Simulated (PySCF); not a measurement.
## Run report: C$_{4}$H$_{7}$FS, spin–spin coupling calculation

System: C$_{4}$H$_{7}$FS.
Method: B97-2/cc-pVDZ indirect spin-spin coupling, non-relativistic, gas phase (PySCF 2.14.0).

The geometry comes from this level: GFN2-xTB. Figures and captions count atoms from 1; the log counts them from 0 in places.

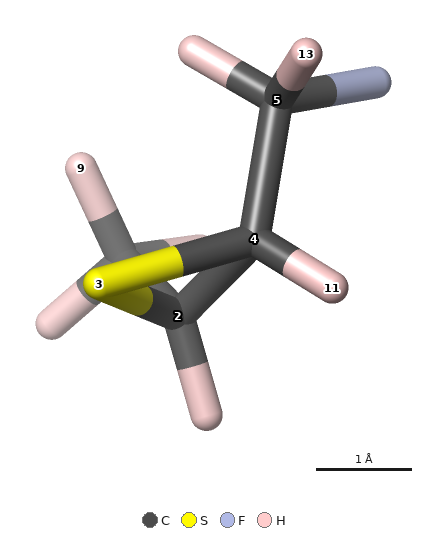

Fig. 1: The structure (stick view, seen at a tilt; atoms are numbered from 1 in the order of the input). Bond lengths as drawn: C–C 1.49 to 1.51 Å, C–F 1.38 Å, C–H 1.09 to 1.10 Å and C–S 1.80 to 1.81 Å.

Input:
```
{"job": {"kind": "j", "xc": "B97-2", "basis": "cc-pVDZ"}, "charge": 0, "multiplicity": 1}
C      1.514859     0.520851     0.288203
C      0.761227    -0.756675     0.047253
S      0.240971    -1.162013    -1.642083
C     -0.713031    -0.791139    -0.157875
C     -1.539190     0.468983    -0.185713
F     -1.798762     0.887073     1.099166
H      1.356890     0.843965     1.316723
H      2.579193     0.359877     0.131974
H      1.188729     1.311661    -0.381760
H      1.178542    -1.613811     0.568002
H     -1.243589    -1.644402     0.255496
H     -1.022281     1.287485    -0.693892
H     -2.507947     0.288632    -0.663223
```

The first line tells a small driver script what to run in PySCF; the rest is the geometry in Å.

Hardware: 1 CPU thread, shared host.

Run as:
```bash
OMP_NUM_THREADS=1 python <driver script> task.json out
```

The program's output:
```
coarse grid: 11400 points
cycle   1  E = -654.5507326511  dE =  7.263e-01  |g| = 5.215e-01  |ddm| = 6.411e+00
cycle   2  E = -654.5163348375  dE =  3.440e-02  |g| = 7.102e-01  |ddm| = 1.657e+00
cycle   3  E = -654.6013565475  dE = -8.502e-02  |g| = 6.798e-02  |ddm| = 8.819e-01
cycle   4  E = -654.6023246418  dE = -9.681e-04  |g| = 2.303e-02  |ddm| = 1.580e-01
cycle   5  E = -654.6024481592  dE = -1.235e-04  |g| = 6.152e-03  |ddm| = 4.320e-02
cycle   6  E = -654.6024566916  dE = -8.532e-06  |g| = 2.677e-03  |ddm| = 1.471e-02
final grid: 105792 points
cycle   7  E = -654.6116309046  dE = -2.454e-05  |g| = 7.721e-03  |ddm| = 5.148e-02
cycle   8  E = -654.6116076612  dE =  2.324e-05  |g| = 1.210e-02  |ddm| = 3.034e-02
cycle   9  E = -654.6116450985  dE = -3.744e-05  |g| = 9.693e-04  |ddm| = 1.932e-02
cycle  10  E = -654.6116453250  dE = -2.265e-07  |g| = 2.296e-04  |ddm| = 1.668e-03
cycle  11  E = -654.6116453344  dE = -9.396e-09  |g| = 5.697e-05  |ddm| = 3.512e-04
cycle  12  E = -654.6116453351  dE = -6.901e-10  |g| = 1.915e-05  |ddm| = 1.231e-04
```

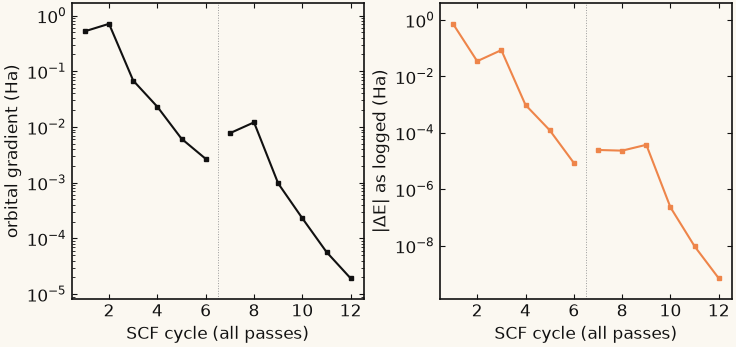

Fig. 2: Convergence of the self-consistent field: orbital gradient and size of the energy change against the SCF cycle. The dotted line marks the change from a coarse to the final integration grid. The first 6 cycles use a coarse grid, the final grid takes over at cycle 7, and the field converges after 12 cycles in all.

```
converged SCF energy = -654.6116453351

Indirect spin-spin couplings (Hz)
  i      j    bonds     total        FC       PSO       DSO        SD
  0 C    1 C    1     55.930    56.503    -0.818     0.245         -
  0 C    2 S    2      1.167     1.280    -0.108    -0.006         -
  0 C    3 C    2      0.064     0.171    -0.118     0.011         -
  0 C    4 C    3      0.474     0.490    -0.051     0.035         -
  0 C    5 F    4      0.426     0.239     0.217     0.037    -0.067
  0 C    6 H    1    124.213   122.672     0.796     0.745         -
  0 C    7 H    1    128.372   126.867     0.788     0.717         -
  0 C    8 H    1    128.085   126.598     0.684     0.803         -
  0 C    9 H    2      2.421     2.482     0.111    -0.173         -
  0 C   10 H    3      0.589     0.742     0.240    -0.393         -
  0 C   11 H    4      0.495     0.359    -0.165     0.300         -
  1 C    2 S    1     -5.547    -6.476     0.887     0.042         -
  1 C    3 C    1     38.735    40.554    -2.130     0.312         -
  1 C    4 C    2     -0.482    -0.455    -0.060     0.033         -
  1 C    5 F    3     -0.167     0.441    -0.530    -0.000    -0.078
  1 C    6 H    2      0.882     0.728     0.138     0.016         -
  1 C    7 H    2     -2.390    -2.352    -0.021    -0.017         -
  1 C    8 H    2     -2.920    -2.965     0.047    -0.002         -
  1 C    9 H    1    153.946   152.829    -0.043     1.159         -
  1 C   10 H    2      1.503     1.658    -0.070    -0.085         -
  1 C   11 H    3      1.578     1.498    -0.048     0.128         -
  1 C   12 H    3      6.070     6.235     0.228    -0.393         -
  2 S    3 C    1     -5.497    -6.930     1.388     0.045         -
  2 S    4 C    2      2.036     2.333    -0.301     0.004         -
  2 S    5 F    3     -4.009    -1.314    -4.047    -0.084     1.437
  2 S    6 H    3      2.713     2.934    -0.103    -0.118         -
  2 S    7 H    3      0.011     0.061    -0.008    -0.043         -
  2 S    8 H    3      0.994     0.945     0.032     0.016         -
  2 S    9 H    2      0.921     0.632     0.348    -0.059         -
  2 S   10 H    2      0.954     0.535     0.480    -0.061         -
  2 S   11 H    3      0.365     0.315     0.024     0.026         -
  2 S   12 H    3     -0.127    -0.055    -0.043    -0.029         -
  3 C    4 C    1     63.090    63.740    -0.961     0.311         -
  3 C    5 F    2     24.564    26.279    -1.701     0.120    -0.133
  3 C    6 H    3      0.780     0.750     0.040    -0.010         -
  3 C    7 H    3      6.780     6.943     0.222    -0.386         -
  3 C    8 H    3      0.870     0.839    -0.056     0.087         -
  3 C    9 H    2      1.058     1.215    -0.098    -0.059         -
  3 C   10 H    1    154.095   152.942    -0.088     1.240         -
  3 C   11 H    2      0.371     0.346    -0.037     0.062         -
  3 C   12 H    2      0.943     0.976    -0.088     0.054         -
  4 C    5 F    1   -176.214  -221.286    26.482     0.851    17.739
  4 C    6 H    4     -0.193    -0.204    -0.046     0.057         -
  4 C    7 H    4      0.196     0.298     0.173    -0.274         -
  4 C    8 H    4      0.530     0.450    -0.251     0.331         -
  4 C    9 H    3      0.557     0.704     0.212    -0.359         -
  4 C   10 H    2      1.192     1.311    -0.101    -0.018         -
  4 C   11 H    1    146.377   145.695    -0.487     1.170         -
  4 C   12 H    1    145.617   144.935    -0.413     1.095         -
  5 F    6 H    5      0.593     0.395    -0.544     0.728     0.014
  5 F    8 H    5      0.338    -0.131     0.531     0.180    -0.242
  5 F    9 H    4      0.885     1.066     0.707    -0.766    -0.122
  5 F   10 H    3      2.056     0.593     1.790    -0.191    -0.136
  5 F   11 H    2     45.828    40.331     9.478    -0.875    -3.105
  5 F   12 H    2     44.362    38.888     9.624    -1.019    -3.130
  6 H    7 H    2     -8.338    -7.941     2.119    -2.515         -
  6 H    8 H    2     -8.693    -8.382     1.960    -2.271         -
  6 H    9 H    3      0.975     0.998     0.572    -0.596         -
  6 H   10 H    4     -0.503    -0.228     0.670    -0.944         -
  6 H   11 H    5      0.285     0.096    -0.165     0.355         -
  6 H   12 H    5     -0.322     0.102     0.928    -1.353         -
  7 H    8 H    2     -8.702    -8.400     2.015    -2.317         -
  7 H    9 H    3      3.105     2.940     0.290    -0.124         -
  7 H   10 H    4     -0.382     0.167     1.173    -1.722         -
  7 H   12 H    5     -0.547    -0.053     1.043    -1.537         -
  8 H    9 H    3      7.514     8.338     1.832    -2.656         -
  8 H   10 H    4     -0.813    -0.237     1.176    -1.752         -
  8 H   11 H    5      1.030    -0.101    -2.178     3.309         -
  8 H   12 H    5     -0.211     0.021     0.588    -0.820         -
  9 H   10 H    3      3.661     3.321    -0.019     0.359         -
  9 H   11 H    4     -0.828    -0.269     1.152    -1.710         -
  9 H   12 H    4     -0.181     0.400     1.191    -1.772         -
 10 H   11 H    3      6.535     7.385     1.773    -2.623         -
 10 H   12 H    3      2.910     2.657     0.227     0.026         -
 11 H   12 H    2     -6.084    -5.810     1.590    -1.864         -
```

Key numbers:

```json
{"quantity": "outcome", "value": "converged"}
{"quantity": "total energy", "value": "−654.611645 hartree"}
{"quantity": "HOMO", "value": "−6.38 eV"}
{"quantity": "LUMO", "value": "0.30 eV"}
{"quantity": "dipole moment", "value": "0.64 D"}
{"quantity": "wall time", "value": "17 s"}
{"quantity": "peak memory", "value": "0.72 GiB"}
```

Remarks:

Settings chosen away from the usual ones: B97-2/cc-pVDZ.

Hardware used: one thread of Arm Neoverse V1. The machine was shared with other jobs.
